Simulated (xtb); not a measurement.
**Run report: CH₃CuO, energy and gradient calculation**

The run: energy and gradient calculation of CH₃CuO, SMILES C[O][Cu]. Method and program: GFN2-xTB (xtb 6.7.1 later snapshot).

The geometry comes from this level: PBE0-D4/def2-TZVP.

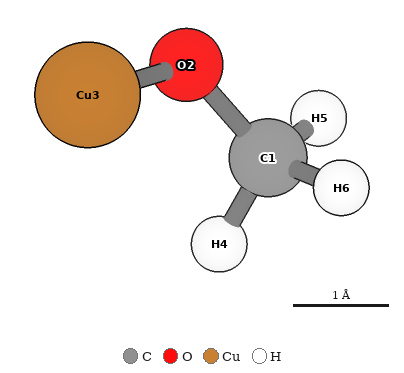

The input geometry (ball-and-stick view, seen at a tilt; atoms are numbered from 1 in the order of the input). Sticks mark near contacts. Bond lengths as drawn: Cu–O 1.79 Å, C–H 1.10 Å and C–O 1.39 Å.

### Input file (geom.xyz)
```
6

C      0.449400    -0.190500     0.012000
O     -0.425200     0.803000    -0.416700
Cu    -2.169800     0.732600    -0.018300
H      0.212700    -1.190800    -0.383600
H      1.458600     0.061500    -0.347500
H      0.516500    -0.279900     1.107800
```

Launch command:
```bash
xtb geom.xyz --gfn 2 --uhf 0 --grad --json > geom.out 2> xtb.err
```

### Output
```
* xtb version 6.7.1
   ID    Z sym.   atoms
    1    6 C      1
    2    8 O      2
    3   29 Cu     3
    4    1 H      4-6

           -------------------------------------------------
          |                Calculation Setup                |
           -------------------------------------------------

          program call               : xtb geom.xyz --gfn 2 --uhf 0 --grad --json
          coordinate file            : geom.xyz
          omp threads                :                     1

           -------------------------------------------------
          |                 G F N 2 - x T B                 |
           -------------------------------------------------

      * Hamiltonian:
        H0-scaling (s, p, d)           1.850000    2.230000    2.230000
        zeta-weighting                 0.500000
      * Dispersion:
        s8                             2.700000
        a1                             0.520000
        a2                             5.000000
        s9                             5.000000
      * Repulsion:
        kExp                           1.500000    1.000000
        rExp                           1.000000
      * Coulomb:
        alpha                          2.000000
        third order                    shell-resolved
        anisotropic                    true
        a3                             3.000000
        a5                             4.000000
        cn-shift                       1.200000
        cn-exp                         4.000000
        max-rad                        5.000000

          ...................................................
          :                      SETUP                      :
          :.................................................:
          :  # basis functions                  21          :
          :  # atomic orbitals                  20          :
          :  # shells                           10          :
          :  # electrons                        24          :
          :  max. iterations                   250          :
          :  Hamiltonian                  GFN2-xTB          :
          :  restarted?                      false          :
          :  GBSA solvation                  false          :
          :  PC potential                    false          :
          :  electronic temp.          300.0000000     K    :
          :  accuracy                    1.0000000          :
          :  -> integral cutoff          0.2500000E+02      :
          :  -> integral neglect         0.1000000E-07      :
          :  -> SCF convergence          0.1000000E-05 Eh   :
          :  -> wf. convergence          0.1000000E-03 e    :
          :  Broyden damping             0.4000000          :
          :  net charge                          0          :
          :  unpaired electrons                  0          :
          ...................................................

 iter      E             dE          RMSdq      gap      omega  full diag
   1    -11.6080556 -0.116081E+02  0.582E+00    4.17       0.0  T
   2    -11.6372097 -0.291541E-01  0.302E+00    4.16       1.0  T
   3    -11.6382847 -0.107496E-02  0.120E+00    4.02       1.0  T
   4    -11.6384477 -0.163054E-03  0.438E-01    4.05       1.0  T
   5    -11.6384995 -0.517721E-04  0.194E-01    4.17       1.0  T
   6    -11.6385056 -0.611194E-05  0.837E-02    4.15       1.0  T
   7    -11.6385143 -0.866444E-05  0.228E-02    4.18       1.8  T
   8    -11.6385143 -0.381571E-07  0.646E-03    4.17       6.3  T
   9    -11.6385144 -0.732628E-07  0.296E-03    4.17      13.8  T
  10    -11.6385144 -0.364889E-08  0.956E-04    4.17      42.7  T
  11    -11.6385144 -0.633351E-09  0.127E-04    4.17     321.9  T

   *** convergence criteria satisfied after 11 iterations ***

         #    Occupation            Energy/Eh            Energy/eV
      -------------------------------------------------------------
         1        2.0000           -0.6343900             -17.2626
       ...           ...                  ...                  ...
         6        2.0000           -0.3950136             -10.7489
         7        2.0000           -0.3919454             -10.6654
         8        2.0000           -0.3857990             -10.4981
         9        2.0000           -0.3856962             -10.4953
        10        2.0000           -0.3774012             -10.2696
        11        2.0000           -0.3569381              -9.7128
        12        2.0000           -0.3506542              -9.5418 (HOMO)
        13                         -0.1972761              -5.3682 (LUMO)
        14                         -0.0589045              -1.6029
        15                         -0.0531019              -1.4450
        16                          0.1508117               4.1038
        17                          0.1762128               4.7950
       ...                                ...                  ...
        20                          0.3907327              10.6324
      -------------------------------------------------------------
                  HL-Gap            0.1533781 Eh            4.1736 eV
             Fermi-level           -0.2739651 Eh           -7.4550 eV

 SCC (total)                   0 d,  0 h,  0 min,  0.004 sec
 SCC setup                      ...        0 min,  0.000 sec (  2.149%)
 Dispersion                     ...        0 min,  0.000 sec (  0.995%)
 classical contributions        ...        0 min,  0.000 sec (  0.179%)
 integral evaluation            ...        0 min,  0.000 sec ( 13.230%)
 iterations                     ...        0 min,  0.002 sec ( 58.407%)
 molecular gradient             ...        0 min,  0.001 sec ( 21.174%)
 printout                       ...        0 min,  0.000 sec (  3.490%)

         :::::::::::::::::::::::::::::::::::::::::::::::::::::
         ::                     SUMMARY                     ::
         :::::::::::::::::::::::::::::::::::::::::::::::::::::
         :: total energy             -11.581669109748 Eh    ::
         :: gradient norm              0.013905210382 Eh/a0 ::
         :: HOMO-LUMO gap              4.173631890172 eV    ::
         ::.................................................::
         :: SCC energy               -11.638514302350 Eh    ::
         :: -> isotropic ES            0.046627161195 Eh    ::
         :: -> anisotropic ES          0.005530736764 Eh    ::
         :: -> anisotropic XC         -0.002774706805 Eh    ::
         :: -> dispersion             -0.002265600694 Eh    ::
         :: repulsion energy           0.056845192602 Eh    ::
         :: add. restraining           0.000000000000 Eh    ::
         :: total charge              -0.000000000000 e     ::
         :::::::::::::::::::::::::::::::::::::::::::::::::::::

           -------------------------------------------------
          |                Property Printout                |
           -------------------------------------------------

    * Orbital Energies and Occupations

         #    Occupation            Energy/Eh            Energy/eV
      -------------------------------------------------------------
         1        2.0000           -0.6343900             -17.2626
         2        2.0000           -0.5689645             -15.4823
         3        2.0000           -0.4976271             -13.5411
         4        2.0000           -0.4821158             -13.1190
         5        2.0000           -0.4747510             -12.9186
         6        2.0000           -0.3950136             -10.7489
         7        2.0000           -0.3919454             -10.6654
         8        2.0000           -0.3857990             -10.4981
         9        2.0000           -0.3856962             -10.4953
        10        2.0000           -0.3774012             -10.2696
        11        2.0000           -0.3569381              -9.7128
        12        2.0000           -0.3506542              -9.5418 (HOMO)
        13                         -0.1972761              -5.3682 (LUMO)
        14                         -0.0589045              -1.6029
        15                         -0.0531019              -1.4450
        16                          0.1508117               4.1038
        17                          0.1762128               4.7950
        18                          0.2106268               5.7314
        19                          0.2172735               5.9123
        20                          0.3907327              10.6324
      -------------------------------------------------------------
                  HL-Gap            0.1533781 Eh            4.1736 eV
             Fermi-level           -0.2739651 Eh           -7.4550 eV

     #   Z          covCN         q      C6AA      α(0)
     1   6          3.644     0.062    19.873     6.408
     2   8          1.602    -0.510    23.142     6.492
     3  29          0.773     0.420   147.040    27.907
     4   1          0.923     0.000     3.053     2.732
     5   1          0.923     0.028     2.622     2.532
     6   1          0.923     0.000     3.053     2.733

 Mol. C6AA /au·bohr⁶  :        676.661311
 Mol. C8AA /au·bohr⁸  :      28935.883085
 Mol. α(0) /au        :         48.804918

Wiberg/Mayer (AO) data.
largest (>0.10) Wiberg bond orders for each atom

 ---------------------------------------------------------------------------
     #   Z sym  total        # sym  WBO       # sym  WBO       # sym  WBO
 ---------------------------------------------------------------------------
     1   6      3.973 --     2      1.031     5      0.978     4      0.972
                             6      0.972
     2   8      1.975 --     1      1.031     3      0.885
     3  29      0.924 --     2      0.885
     4   1      1.000 --     1      0.972
     5   1      0.999 --     1      0.978
     6   1      1.000 --     1      0.972
 ---------------------------------------------------------------------------

Topologies differ in total number of bonds
Writing topology from bond orders to xtbtopo.mol

molecular dipole:
                 x           y           z       tot (Debye)
 q only:       -1.184      -0.213       0.371
   full:       -1.795      -0.337       0.571       4.864
molecular quadrupole (traceless):
                xx          xy          yy          xz          yz          zz
 q only:        7.318      -2.660      -3.702      -0.467       0.881      -3.616
  q+dip:       12.019      -3.411      -6.421      -1.278       1.695      -5.599
   full:       12.300      -3.848      -6.343      -1.169       1.435      -5.957

           -------------------------------------------------
          | TOTAL ENERGY              -11.581669109748 Eh   |
          | GRADIENT NORM               0.013905210382 Eh/α |
          | HOMO-LUMO GAP               4.173631890172 eV   |
           -------------------------------------------------

------------------------------------------------------------------------
------------------------------------------------------------------------
 total:
 *  cpu-time:     0 d,  0 h,  0 min,  0.014 sec
 * ratio c/w:     1.000 speedup
 SCF:
 *  cpu-time:     0 d,  0 h,  0 min,  0.004 sec
 * ratio c/w:     1.000 speedup
```

### Standard error
```
normal termination of xtb
```

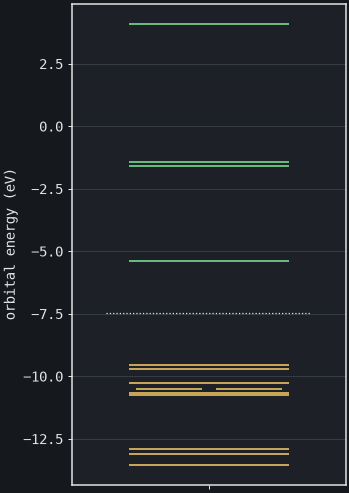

Orbital energies near the frontier; the dotted line parts filled from empty levels, and levels within 0.02 eV of each other stand side by side. Highest filled −9.54 eV, lowest empty −5.37 eV, 4.17 eV apart.

### Key numbers

```json
{"quantity": "outcome", "value": "converged"}
{"quantity": "electrons treated", "value": "24"}
{"quantity": "total energy", "value": "−11.581669 hartree"}
{"quantity": "dispersion energy", "value": "−0.002266 hartree"}
{"quantity": "basis functions", "value": "21"}
{"quantity": "largest force", "value": "0.492 eV/Å"}
{"quantity": "HOMO", "value": "−9.54 eV"}
{"quantity": "LUMO", "value": "−5.37 eV"}
{"quantity": "dipole moment", "value": "4.86 D"}
{"quantity": "hardware", "value": "1 thread of Arm Neoverse N1, 54 GiB of memory available, shared host"}
{"quantity": "peak memory", "value": "0.074 GiB"}
```
